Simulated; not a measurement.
## What other settings do to the phonons of BP (model cell, started as NiAs type)

Which inputs matter for the phonons of BP (model cell, started as NiAs type), and which break the run?

Method: DFT PBE, scalar-relativistic, plane waves, PAW; PAW set soft_1.

The structure was built from a prototype and need not be the compound's stable phase.

## 1. The structure

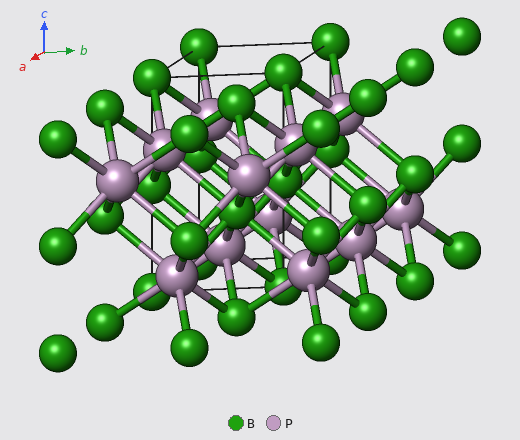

Start, viewed slightly off an axis; boron green, phosphorus pink. 3×2×1 cells are drawn. Bonds to atoms that aren't drawn are left out. Some periodic images of atoms are drawn too.

## 2. Linear response at the zone centre

The cell comes from relaxations at this level that are not shown. The zone centre comes first: it holds the modes that light can see, as far as symmetry allows. No field response is asked, since the mesh shows no gap.

Contents of input.yaml:

```yaml
crystal:
  lattice:
    - [3.066222355, 0.0, 0.0]
    - [-1.5331111775, 2.6554264531, 0.0]
    - [0.0, 0.0, 5.077006975]
  atoms:
    - { symbol: B, position: [0.0, 0.0, 0.0] }
    - { symbol: B, position: [0.0, 0.0, 0.5] }
    - { symbol: P, position: [0.3333333333, 0.6666666667, 0.25] }
    - { symbol: P, position: [0.6666666667, 0.3333333333, 0.75] }
kpoints:
  mp_grid: { grid: [15, 15, 8] }
hamiltonian:
  xc: pbe
  pseudopotentials: { kind: paw, paw: { folder: soft_1 } }
scf:
  occupations: { method: methfessel_paxton, width: 0.2 }
output:
  eigenvalues: true
phonons:
  method: dfpt
```

Run with:

```console
dft run input.yaml --threads 4 --pin off --max-ram 10240MiB --backend cpu --events-out ev --progress --plain --runs-dir out
```

Numbers of over 12 decimals in the logs are rounded to 6 here.

Log:

```text
Engine: dft, aarch64-unknown-linux-gnu
Pseudopotentials: kind: paw
Pseudopotential: B, paw, valence charge 3, recommended cutoff 420 eV (normal), soft_1/B.paw
Pseudopotential: P, paw, valence charge 5, recommended cutoff 420 eV (normal), soft_1/P.paw
Functional definition: PBE
  parameter kappa = 0.804
  parameter beta = 0.066725
  exchange = pbe_x(kappa = kappa, mu = beta*pi^2/3)
  correlation = pbe_c(beta = beta)
Crystal: 4 atoms, lattice volume = 41.338 Å³
Basis set: ecut = 420 eV, 785 PW (Γ), exchange–correlation on 48×48×72 points (8 copies of the dense FFT grid, shifted against one another)
Bands: 12, of which v1, the nominal top of the filled ones, is band 8 counted from 1 (7 counted from 0)
Symmetry: 24 space group operations
k-points: 488 of 1800 (irreducible under 2 space group operations, time reversal used)
Non-local potential: B, projectors of the file, l = 0: 2, l = 1: 2, l = 2: 1
Non-local potential: P, projectors of the file, l = 0: 2, l = 1: 2, l = 2: 1
PAW form: soft (Blöchl's): semilocal exchange-correlation on the pseudo side does not see the compensation charge
PAW one-centre angular grid: B, 110 points (default); XC on 64 Gauss nodes
PAW one-centre angular grid: P, 110 points (default); XC on 64 Gauss nodes
Initial density: superposition of atomic densities (chi_scale 0.1, normalization cell, long waves kept (reshape's long-wave potential 0.00 eV rms))
Initial wavefunctions: pseudopotential atomic-orbital guess
Functional: x = pbe(κ = 0.804, μ = 0.219515), c = pbe(β = 0.066725)
SCF iter   1: F=—  HF=-1820.539953 eV  |F-HF|=—  |Δ(HF+E_count)|=         —  Δρ=5.23e-2  dr2=1.42e0  ethr=3.10e-3  ⟨swp⟩=5.4  Hψ=37452  notcnv=0
preconditioner: auto → none  [metal: Δε(μ)=0.004 eV  Ē_g=9.649 eV  σ=0.200 eV  W_gap=0.02  n_scr=2 (ndim 8)  ℏωp=23.1 eV  f_vac=0.000  D(μ)=1.11/eV (n_scr^D=2)  sad-step TF]
SCF iter   2: F=—  HF=-1820.275118 eV  |F-HF|=—  |Δ(HF+E_count)|=   2.65e-1  S|Δr|=    0.00e0  Δρ=3.09e-2  dr2=5.01e-1  ethr=3.10e-3  ⟨swp⟩=1.6  Hψ=10200  notcnv=0  defer=7
SCF iter   3: F=—  HF=-1820.133738 eV  |F-HF|=—  |Δ(HF+E_count)|=   1.41e-1  S|Δr|=    0.00e0  Δρ=1.59e-3  dr2=8.81e-4  ethr=3.10e-3  ⟨swp⟩=2.7  Hψ=11218  notcnv=0  defer=7
SCF iter   4: F=—  HF=-1820.134247 eV  |F-HF|=—  |Δ(HF+E_count)|=   5.08e-4  S|Δr|=    0.00e0  Δρ=2.97e-4  dr2=2.21e-5  ethr=5.51e-6  ⟨swp⟩=2.6  Hψ=10032  notcnv=0  defer=7
SCF iter   5: F=—  HF=-1820.134251 eV  |F-HF|=—  |Δ(HF+E_count)|=   4.34e-6  S|Δr|=    0.00e0  Δρ=3.57e-5  dr2=4.63e-7  ethr=1.38e-7  ⟨swp⟩=2.3  Hψ=9531  notcnv=0  defer=7
SCF iter   6: F=—  HF=-1820.134251 eV  |F-HF|=—  |Δ(HF+E_count)|=   1.23e-7  S|Δr|=    0.00e0  Δρ=4.37e-6  dr2=4.16e-9  ethr=2.90e-9  ⟨swp⟩=2.4  Hψ=9855  notcnv=0  defer=23
SCF iter   7: F=—  HF=-1820.134251 eV  |F-HF|=—  |Δ(HF+E_count)|=   4.15e-9  S|Δr|=    0.00e0  Δρ=3.87e-7  dr2=3.11e-11  ethr=2.60e-11  ⟨swp⟩=2.2  Hψ=9649  notcnv=0  defer=23
SCF iter   8: F=-1820.134251 eV  HF=-1820.134251 eV  |F-HF|=4.55e-13  |Δ(HF+E_count)|=  3.59e-11  S|Δr|=    0.00e0  Δρ=2.46e-8  dr2=8.72e-14  ethr=1.00e-12  ⟨swp⟩=5.6  Hψ=25543  notcnv=0
the search or the solves at the SCF's close seem to have found levels that the self-consistency loop had missed (the run counts 1). By its estimate they hold under 1e-12 electrons; where the run keeps them, the occupations were computed again with them
SCF 1 converged in 8 iterations: F = -1820.134251 eV  dr2 = 8.72e-14
  greatest PAW one-centre occupation: 0.793 electrons in one spin orbital (limit 2), on the P atom at site 3 (counted from 0), in its partial waves of l = 0
DFPT response loops at Γ: preconditioner auto → Kerker (q_TF=auto, 2.329 Å⁻¹) (partly filled bands, converged f_vac=0.000); β = 1.00, the filter's whole step (`scf.mixing.beta` (0.50) is not read by the response loops under this deck's `scf.mixing.preconditioner`; to damp them name `kerker` or `kerker_dos`, under which they read `scf.mixing.beta`, and type it under 1.00, their step now; both keys bind the ground state too); Broyden in place of MSR1
SCF converged after 8 iterations
Stability not checked: this state was not tested for a lower state beside it, because cold or Methfessel-Paxton smearing, or corrected tetrahedra, fill the levels in a way that the test cannot read (fill_not_monotonic; see scf.lower_state_search)
Free energy (F): -1820.134251 eV
Harris-Foulkes:  -1820.134251 eV  (|F-HF|=4.55e-13)
Internal energy: -1820.132741 eV  (E = F + TS)
E sigma→0 (E₀):  -1820.133874 eV
Entropy (-TS):   -0.001509 eV (-0.377 meV/atom)
Fermi energy:    11.615618 eV
--- Per-component energies (eV) ---
  E_band       = 77.498325
  E_kinetic    = 233.191629
  E_local      = -41.921975  (includes V_loc(G=0)·N_el)
  E_nonlocal   = 81.957051
  E_hartree    = 12.135540
  E_xc         = -211.802403
  E_vxc        = -200.093993  (∫ρ·V_xc dr)
  E_paw        = -1271.942175  (= ΣΔE_a)
  E_vpaw       = -19.905474  (= ΣTr[D̂ρ^β])
  E_aug_tail   = 0.000007  (compensation charges beyond the density's cutoff)
  E_ewald      = -621.750415
  E_smearing   = -0.001509  (= −TS)
  E_closure    = 0.000000  (closes the sum)
  Σ components = -1820.134251   (vs F -1820.134251, Δ=0.00e0)
--- Band table (eV; the first three rows and the last of 488) ---
  k-point 0: bands = [... 4 lower, 10.4686, 11.7867, 12.7186, 12.7186, 14.4829, 14.4829, 16.0859, 16.1855]
  k-point 1: bands = [... 4 lower, 10.5350, 11.1251, 12.6245, 12.6245, 14.4786, 14.4786, 16.1061, 16.2326]
  k-point 2: bands = [... 4 lower, 10.7309, 10.7309, 12.3377, 12.3377, 14.5569, 14.5569, 16.1589, 16.2836]
  k-point 487: bands = [... 4 lower, 4.8237, 7.1700, 8.1373, 9.4436, 10.5798, 14.3808, 16.5548, 17.5648]
--- Phonons (Γ-DFPT): 4 representative perturbations + reference, on 488 of 1800 k-points (Σ response iterations 12) ---
  k mesh reduced under 2 symmetry operations, with k and −k counted as one. Each operation leaves every solved perturbation unchanged. A smaller set is not used because it would not reduce the number of displacements times k-points to solve
  ASR residual: 8.597e-6 → 0.000e0 eV/Å²; symmetrization residual: 1.514e-6 eV/Å²
  ASR residual per site (eV/Å²): 8.60e-6 8.60e-6 6.46e-6 6.46e-6
  Γ frequencies (cm⁻¹): -440.99 -322.85 -322.85 0.00 0.00 0.00 187.12 187.12 271.01 271.01 277.85 391.89
  non-analytic LO–TO correction: not included (Born effective charges unavailable; polar crystals: no LO–TO splitting at Γ)
```

The job ended after 24 s (4 threads of Arm Neoverse V1, shared host; peak memory 0.99 GiB; 91 s of CPU time).

Reading the cycles: dr2 is the Hartree energy of the density residual (eV), the measure of convergence; HF is the Harris–Foulkes estimate of the energy, which meets the free energy F at convergence.

This step gave:

- volume per atom: 10.33 Å³
- gap on the k-mesh: 0 eV
- sum-rule residual before enforcement: 8.60e-6 eV/Å²
- point group: 6/mmm
- highest optical mode at the zone centre (no LO-TO term): 391.9 cm⁻¹
- lowest optical zone-centre mode: -441.0 cm⁻¹

Patterns of degenerate modes are one choice out of their space. Modes at Γ, with each element's share of the kinetic energy (negative means imaginary):

```
mode  frequency (cm⁻¹)  symmetry  B %  P %
   1            -441.0       A2u   74   26
   2            -322.9       E2u  100    0
   3            -322.9       E2u  100    0
   4               0.0  acoustic   26   74
   5               0.0  acoustic   26   74
   6               0.0  acoustic   26   74
   7             187.1       E2g    0  100
   8             187.1       E2g    0  100
   9             271.0       E1u   74   26
  10             271.0       E1u   74   26
  11             277.9       B2u  100    0
  12             391.9       B1g    0  100
```

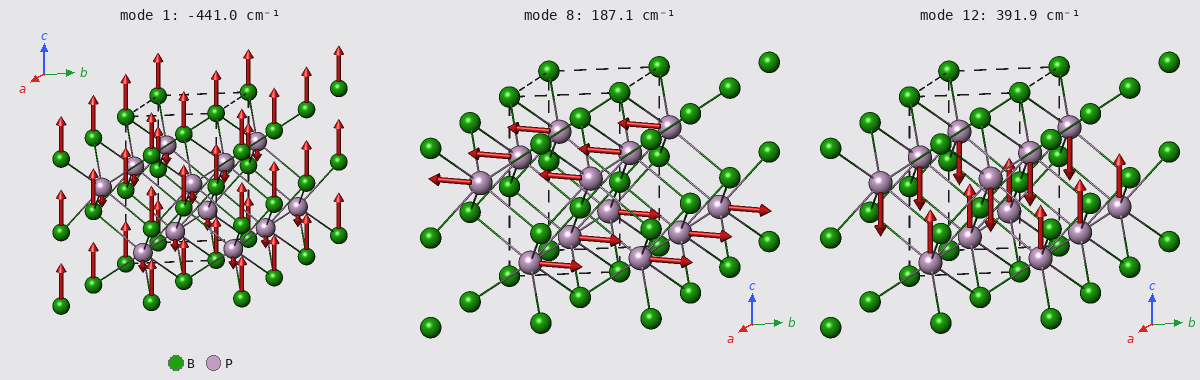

Displacement patterns of modes 1, 8 and 12 at Γ; arrows are exaggerated. Bonds to atoms that aren't drawn are left out. 3×2×1 cells are drawn. Some periodic images of atoms are drawn too.

Before it was imposed, the acoustic sum rule was missed by 8.6e-6 eV/Å². Small misses are needed for a sound result but don't prove that mesh and cutoff are converged. The lowest optical mode is imaginary, 441.0i cm⁻¹, so the energy falls along it.

## 3. Phonons on a q mesh

Stability and thermal properties need the whole zone. Linear response on a 3×3×2 q mesh gives force constants as far as a supercell of that size would.

Changes to input.yaml since step 2:

```diff
@@ -21 +21,9 @@
   method: dfpt
+  qmesh: [3, 3, 2]
+  temperatures: { t_max: 1000, t_step: 50 }
+  qpath:
+    path:
+      - [[0.0, 0.0, 0.0], [0.5, 0.0, 0.0], [0.33333333, 0.33333333, 0.0], [0.0, 0.0, 0.0], [0.0, 0.0, 0.5], [0.5, 0.0, 0.5], [0.33333333, 0.33333333, 0.5], [0.0, 0.0, 0.5]]
+      - [[0.5, 0.0, 0.5], [0.5, 0.0, 0.0]]
+      - [[0.33333333, 0.33333333, 0.5], [0.33333333, 0.33333333, 0.0]]
+    npoints: 10
```

Log:

```text
Warning: phonons: the dynamical matrix that this run interpolates holds no multipole term above the dipole-dipole one, and a site of this crystal is no centre of inversion, so its interpolated transverse optical and acoustic branches and sound speeds can stay off near Gamma, and the density of states and the thermodynamics with them. What a run solves at a wave vector of phonons.qpoints, Gamma apart, where the deck admits one, is free of this, and under fd what a larger phonons.supercell samples
[...]
Crystal: 4 atoms, lattice volume = 41.338 Å³
Basis set: ecut = 420 eV, 785 PW (Γ), exchange–correlation on 48×48×72 points (8 copies of the dense FFT grid, shifted against one another)
Bands: 12, of which v1, the nominal top of the filled ones, is band 8 counted from 1 (7 counted from 0)
Symmetry: 24 space group operations
k-points: 135 of 1800
[...]
SCF iter   1: F=—  HF=-1820.539962 eV  |F-HF|=—  |Δ(HF+E_count)|=         —  Δρ=5.23e-2  dr2=1.42e0  ethr=3.10e-3  ⟨swp⟩=5.3  Hψ=10267  notcnv=0
[...]
SCF iter   8: F=-1820.134251 eV  HF=-1820.134251 eV  |F-HF|=1.36e-12  |Δ(HF+E_count)|=  3.75e-11  S|Δr|=    0.00e0  Δρ=2.47e-8  dr2=8.78e-14  ethr=1.00e-12  ⟨swp⟩=5.8  Hψ=7135  notcnv=0
SCF 1 converged in 8 iterations: F = -1820.134251 eV  dr2 = 8.78e-14
[...]
iter 1 solved again at ethr=2.06e-7 eV; its pass at ethr=3.10e-3 eV (dr2=3.29e-5 eV) is discarded
SCF iter   1: F=—  HF=-1820.134251 eV  |F-HF|=—  |Δ(HF+E_count)|=         —  Δρ=2.55e-7  dr2=3.47e-11  ethr=2.06e-7  ⟨swp⟩=3.1  Hψ=15591  notcnv=0
eigensolver tolerance schedule: the retry pair's looser diagonalisation over-reported the residual by 947954.20 of it (diagonalisation noise at an unbounded share of the residual, at the tolerance the schedule requests for it); recorded, not acted on — ethr = c·dr2/N_el stays at c = 1.0e-1
[...]
SCF iter   2: F=—  HF=-1820.134251 eV  |F-HF|=—  |Δ(HF+E_count)|=   4.74e-7  S|Δr|=    0.00e0  Δρ=1.93e-7  dr2=2.15e-11  ethr=1.00e-12  ⟨swp⟩=3.3  Hψ=3855  notcnv=0
SCF iter   3: F=-1820.134251 eV  HF=-1820.134251 eV  |F-HF|=4.09e-12  |Δ(HF+E_count)|=  4.77e-12  S|Δr|=    0.00e0  Δρ=1.05e-7  dr2=6.21e-12  ethr=1.00e-12  ⟨swp⟩=1.5  Hψ=4880  notcnv=0
SCF 2 converged in 3 iterations: F = -1820.134251 eV  dr2 = 6.21e-12
phonons: the bands overlap, so this run is a metal and interpolates without the dipole-dipole term. If the crystal is really an insulator or semiconductor, its LO-TO splitting is missing
NSCF: frozen V_eff on 135 k-points
WARN: eigensolver did not converge in 2 slots of this pass, the one above among them; of largest residual over every band (k=41): 1 band(s) unlocked (lowest unlocked band 11, counted from 0; max residual 9.48e-6 eV among the unlocked bands, 9.48e-6 eV over every band); of lowest unlocked band (k=41): band 11
[...]
DFPT response loops at q = (0, 0, 0) (fractional): preconditioner auto → Kerker (q_TF=auto, 2.329 Å⁻¹) (partly filled bands, converged f_vac=0.000); β = 1.00, the filter's whole step (`scf.mixing.beta` (0.50) is not read by the response loops under this deck's `scf.mixing.preconditioner`; to damp them name `kerker` or `kerker_dos`, under which they read `scf.mixing.beta`, and type it under 1.00, their step now; both keys bind the ground state too); Broyden in place of MSR1
[...]
SCF converged after 8 iterations
[...]
Free energy (F): -1820.134251 eV
[...]
Internal energy: -1820.132741 eV  (E = F + TS)
E sigma→0 (E₀):  -1820.133874 eV
Entropy (-TS):   -0.001509 eV (-0.377 meV/atom)
Fermi energy:    11.615618 eV
[...]
--- Band table (eV; the first three rows and the last of 135) ---
  k-point 0: bands = [... 4 lower, 10.4686, 11.7867, 12.7186, 12.7186, 14.4829, 14.4829, 16.0859, 16.1855]
  k-point 1: bands = [... 4 lower, 10.5350, 11.1251, 12.6245, 12.6245, 14.4786, 14.4786, 16.1061, 16.2326]
  k-point 2: bands = [... 4 lower, 10.7309, 10.7309, 12.3377, 12.3377, 14.5569, 14.5569, 16.1589, 16.2836]
  k-point 134: bands = [... 4 lower, 3.8438, 3.8438, 11.5991, 11.5991, 11.8920, 11.8920, 13.9488, 13.9488]
--- Phonons (Γ-DFPT): 4 representative perturbations + reference (Σ response iterations 12) ---
  ASR residual: 9.439e-6 → 0.000e0 eV/Å²; symmetrization residual: 1.253e-7 eV/Å²
  ASR residual per site (eV/Å²): 9.44e-6 9.44e-6 5.14e-6 5.14e-6
[...]
--- Phonons (arbitrary-q DFPT): 6 irreducible q on the 3×3×2 mesh ---
  q = [0.0000, 0.0000, 0.0000] (star 1, of the zone-centre solve; hermiticity 2.16e-8, symmetrization 5.05e-15): -440.99 -322.85 -322.85 -0.00 -0.00 0.00 187.12 187.12 271.01 271.01 277.85 391.89
  q = [0.0000, 0.0000, -0.5000] (star 1, 4 solved perturbations in 1135 linear systems a pass and spin channel, the states on 488 of 1800 k-point pairs; hermiticity 5.67e-8, symmetrization 2.01e-11): -220.21 -220.21 -129.00 -129.00 -129.00 -129.00 260.44 260.44 260.44 260.44 285.40 285.40
[...]
sum rule: each row above includes the acoustic sum rule's correction from the zone centre's row sums; it moved no ω² by more than (0.49 cm⁻¹)²
  mesh force constants: q→R imaginary residual 0.00e0; ASR residual 9.439e-6 → 0.000e0 eV/Å²; symmetrization residual 3.553e-15 eV/Å²
  interpolated dispersion: 93 rows × 12 modes
  density of states and harmonic sums: on the 24×24×12 q-mesh, interpolated from the force constants of a 3×3×2 supercell (no non-analytic term)
  largest difference from the sums on the solved wave vectors: F 1.17e-1 eV, S 1.65e-4 and C_V 4.85e-5 eV/K
  zero-point energy: 0.159282 eV/cell   skipped modes (ω ≤ 0): 805, of them read as no rigid motion or as one in doubt: 802 (1.771e0 modes/cell left out, lowest -440.99 cm⁻¹)   left out of the sums: 1.48e-1 of the cell's modes: C_V's classical limit lies that fraction below 3 k_B per atom; for a crystal, a wire or a layer, F and S can be off by more, and a phonons.interpolated_qmesh denser along its periods is the remedy for the sampling
```

Elapsed: 2.8 min, on 4 threads; peak memory 1.3 GiB.

Numbers from this step:

| Item | Value |
| --- | --- |
| sum-rule residual before enforcement | 9.44e-6 eV/Å² |
| lowest frequency on the path | -441.0 cm⁻¹ |
| highest frequency on the path or at a solved wavevector | 489.3 cm⁻¹ |
| lowest mode on the q mesh (acoustic modes at Γ apart) | -441.0 cm⁻¹ |

Frequencies (cm⁻¹) solved at each irreducible wavevector; negative means imaginary. Frequencies by wavevector, by row:

```
q in reciprocal lattice units  star  mode 1  mode 2  mode 3  mode 4  mode 10  mode 11  mode 12
                        0 0 0     1    -441  -322.9  -322.9       0      271    277.9    391.9
                     0 0 -0.5     1  -220.2  -220.2    -129    -129    260.4    285.4    285.4
                   0 0.3333 0     6    -378   -61.4    82.2   131.8    340.4    381.4    453.5
                0 0.3333 -0.5     6  -197.7  -197.7    78.5    78.5    313.3    372.7    372.7
              0.3333 0.3333 0     2    -399   121.3   121.3   151.4    364.8    364.8    365.1
           0.3333 0.3333 -0.5     2  -168.9  -168.9    88.7    88.7    342.3    418.3    418.3
```

Symmetry leaves 6 wavevectors to solve. The lowest mode among them, the acoustic zeros apart, lies at Γ and is imaginary, 441.0i cm⁻¹, so the energy falls along it.

(Continued in part 2 of 2.)

[Logs are printed without paths, hosts, clocks, repeated set-up lines and the standing remarks that a program may print on its own settings, such as how far it seeks lower states.]

[Hosts, paths, dates, database ids (printed as entryN), source tags and the programs' standing remarks are cut or masked in the printed files.]
